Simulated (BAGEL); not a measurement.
# UHF/3-21G (density fitting with qzvpp-jkfit) run of CH4F2NSi (SMILES [CH2][Si](N)(F)F)

What is the vertical ionisation energy of CH4F2NSi at UHF/3-21G (density fitting with qzvpp-jkfit)? 

The results are computed with BAGEL 1.2.2.

## Step 1: The structure to begin with

CH4F2NSi has 9 atoms, charge 0, and is taken as a doublet. As SMILES, `[CH2][Si](N)(F)F`. The coordinates come from a PBE0-D4/def2-TZVP relaxation. This is one conformer, not always the lowest.

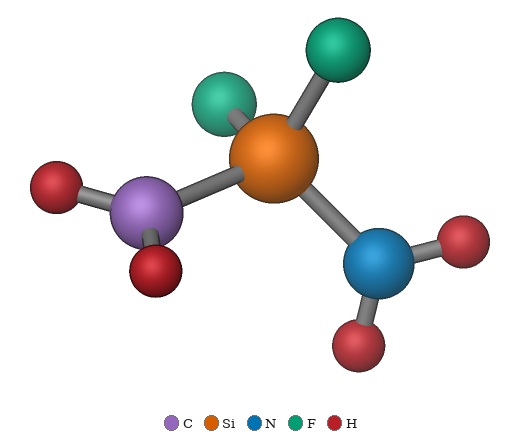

The structure, seen from a chosen angle (carbon purple, silicon orange, nitrogen blue, fluorine teal, hydrogen red).

## Step 2: The energy at UHF/3-21G (density fitting with qzvpp-jkfit)

The input, job.json:

```json
{ "bagel" : [

{
  "title" : "molecule",
  "basis" : "3-21g",
  "df_basis" : "qzvpp-jkfit",
  "angstrom" : true,
  "geometry" : [
    { "atom" : "C", "xyz" : [   -0.763100,    1.160900,   -0.667300 ] },
    { "atom" : "Si", "xyz" : [    0.513100,   -0.062600,   -0.222300 ] },
    { "atom" : "N", "xyz" : [    0.040900,   -1.027100,    1.079700 ] },
    { "atom" : "F", "xyz" : [    0.867500,   -0.865400,   -1.552600 ] },
    { "atom" : "F", "xyz" : [    1.891100,    0.605000,    0.209000 ] },
    { "atom" : "H", "xyz" : [   -1.341000,    1.694200,    0.079700 ] },
    { "atom" : "H", "xyz" : [   -0.975600,    1.430100,   -1.696400 ] },
    { "atom" : "H", "xyz" : [   -0.863600,   -1.465700,    1.112900 ] },
    { "atom" : "H", "xyz" : [    0.719500,   -1.515700,    1.640200 ] }
  ]
},
{
  "title" : "uhf",
  "nopen" : 1
},
{
  "title" : "print",
  "file" : "orbitals.molden",
  "orbitals" : true
}

]}
```

Launch:

```bash
BAGEL_NUM_THREADS=1 BAGEL job.json > job.out
```

Standard output:

```text
* using 1 threads per process

  ===============================================================
  ===============================================================

  *** Geometry ***

  { "atom" : "C", "xyz" : [     -1.442050,      2.193783,     -1.261014 ] },
  { "atom" : "Si", "xyz" : [      0.969618,     -0.118297,     -0.420086 ] },
  { "atom" : "N", "xyz" : [      0.077290,     -1.940938,      2.040337 ] },
  { "atom" : "F", "xyz" : [      1.639337,     -1.635369,     -2.933989 ] },
  { "atom" : "F", "xyz" : [      3.573661,      1.143284,      0.394953 ] },
  { "atom" : "H", "xyz" : [     -2.534123,      3.201574,      0.150611 ] },
  { "atom" : "H", "xyz" : [     -1.843617,      2.702497,     -3.205731 ] },
  { "atom" : "H", "xyz" : [     -1.631967,     -2.769772,      2.103076 ] },
  { "atom" : "H", "xyz" : [      1.359658,     -2.864258,      3.099529 ] },

  Number of auxiliary basis functions:      506

  Since a DF basis is specified, we compute 2- and 3-index integrals:
    o Being stored without compression. Storage requirement is 0.013 GB

  Number of basis functions:       57
  Number of electrons      :       49

    * METHOD: MOLECULE                             0.20

  *** Open-shell HF ***

  === Nuclear Repulsion ===
   250.6697114422

      * DIIS with orbital gradients will be used.

  === UHF iteration (3-21g) ===
      0       -579.28688347          0.05505116           0.09
      1       -579.43905399          0.02798593           0.09
      2       -579.47153020          0.01464997           0.09
      3       -579.48333691          0.00064546           0.09
      4       -579.48354102          0.00020686           0.09
      5       -579.48358320          0.00007883           0.09
      6       -579.48360946          0.00003172           0.09
      7       -579.48361645          0.00001198           0.09
      8       -579.48361804          0.00000533           0.09
      9       -579.48361849          0.00000134           0.09
     10       -579.48361852          0.00000045           0.09
     11       -579.48361852          0.00000018           0.08
     12       -579.48361852          0.00000006           0.08
     13       -579.48361852          0.00000002           0.09
     14       -579.48361852          0.00000001           0.09
    * SCF iteration converged.

    * S^2 (UHF) is 0.7597

    * Permanent dipole moment:
           (    1.064036,     0.273052,    -0.497213) a.u.

    * METHOD: UHF                                  1.47

    * METHOD: PRINT                                0.01

  ===============================================================
```

Wall time 1.8 s (1 thread of Arm Neoverse V1, shared host); peak memory 0.093 GiB.

## Step 3: The singlet cation at the same level

The input, input.json:

```json
{ "bagel" : [

{
  "title" : "molecule",
  "basis" : "3-21g",
  "df_basis" : "qzvpp-jkfit",
  "angstrom" : true,
  "geometry" : [
    { "atom" : "C", "xyz" : [   -0.763100,    1.160900,   -0.667300 ] },
    { "atom" : "Si", "xyz" : [    0.513100,   -0.062600,   -0.222300 ] },
    { "atom" : "N", "xyz" : [    0.040900,   -1.027100,    1.079700 ] },
    { "atom" : "F", "xyz" : [    0.867500,   -0.865400,   -1.552600 ] },
    { "atom" : "F", "xyz" : [    1.891100,    0.605000,    0.209000 ] },
    { "atom" : "H", "xyz" : [   -1.341000,    1.694200,    0.079700 ] },
    { "atom" : "H", "xyz" : [   -0.975600,    1.430100,   -1.696400 ] },
    { "atom" : "H", "xyz" : [   -0.863600,   -1.465700,    1.112900 ] },
    { "atom" : "H", "xyz" : [    0.719500,   -1.515700,    1.640200 ] }
  ]
},
{
  "title" : "hf",
  "charge" : 1
},
{
  "title" : "print",
  "file" : "orbitals.molden",
  "orbitals" : true
}

]}
```

Launch:

```bash
BAGEL_NUM_THREADS=1 BAGEL input.json > input.out
```

Standard output:

```text
* using 1 threads per process

  ===============================================================
  ===============================================================

  *** Geometry ***

  { "atom" : "C", "xyz" : [     -1.442050,      2.193783,     -1.261014 ] },
  { "atom" : "Si", "xyz" : [      0.969618,     -0.118297,     -0.420086 ] },
  { "atom" : "N", "xyz" : [      0.077290,     -1.940938,      2.040337 ] },
  { "atom" : "F", "xyz" : [      1.639337,     -1.635369,     -2.933989 ] },
  { "atom" : "F", "xyz" : [      3.573661,      1.143284,      0.394953 ] },
  { "atom" : "H", "xyz" : [     -2.534123,      3.201574,      0.150611 ] },
  { "atom" : "H", "xyz" : [     -1.843617,      2.702497,     -3.205731 ] },
  { "atom" : "H", "xyz" : [     -1.631967,     -2.769772,      2.103076 ] },
  { "atom" : "H", "xyz" : [      1.359658,     -2.864258,      3.099529 ] },

  Number of auxiliary basis functions:      506

  Since a DF basis is specified, we compute 2- and 3-index integrals:
    o Being stored without compression. Storage requirement is 0.013 GB

  Number of basis functions:       57
  Number of electrons      :       49

    * METHOD: MOLECULE                             0.20

  *** RHF ***

  === Nuclear Repulsion ===
   250.6697114422

      * DIIS with orbital gradients will be used.

  === RHF iteration (3-21g) ===
      0       -578.86850917          0.02983968           0.05
      1       -579.05995169          0.01637152           0.04
      2       -579.11972706          0.00136012           0.04
      3       -579.12059278          0.00039931           0.04
      4       -579.12065498          0.00013401           0.04
      5       -579.12066550          0.00004713           0.04
      6       -579.12066740          0.00001837           0.04
      7       -579.12066781          0.00000721           0.04
      8       -579.12066788          0.00000258           0.04
      9       -579.12066788          0.00000115           0.04
     10       -579.12066788          0.00000045           0.04
     11       -579.12066788          0.00000018           0.04
     12       -579.12066788          0.00000008           0.04
     13       -579.12066788          0.00000004           0.04
     14       -579.12066788          0.00000001           0.04
     15       -579.12066788          0.00000001           0.04
    * SCF iteration converged.

    * Permanent dipole moment:
           (    3.119518,    -1.598737,     0.094416) a.u.

    * METHOD: HF                                   0.82

    * METHOD: PRINT                                0.01

  ===============================================================
```

Wall time 1.2 s (1 thread of Arm Neoverse V1, shared host); peak memory 0.093 GiB.

## Step 4: What came out

At UHF/3-21G (density fitting with qzvpp-jkfit):

| quantity | value |
| --- | --- |
| doublet CH4F2NSi: total energy | -579.48362 Eh |
| doublet CH4F2NSi: dipole moment | 3.06 D |
| doublet CH4F2NSi: ⟨S²⟩ | 0.760 |
| singlet cation: total energy | -579.12067 Eh |
| singlet cation: HOMO energy | -16.81 eV |
| singlet cation: LUMO energy | -8.44 eV |
| singlet cation: HOMO–LUMO gap | 8.36 eV |
| vertical ionisation energy (to the singlet cation) | 9.876 eV |

Removing an electron at fixed nuclei costs 9.88 eV (228 kcal/mol). Only the singlet of the ionised species was computed; a triplet could lie lower.
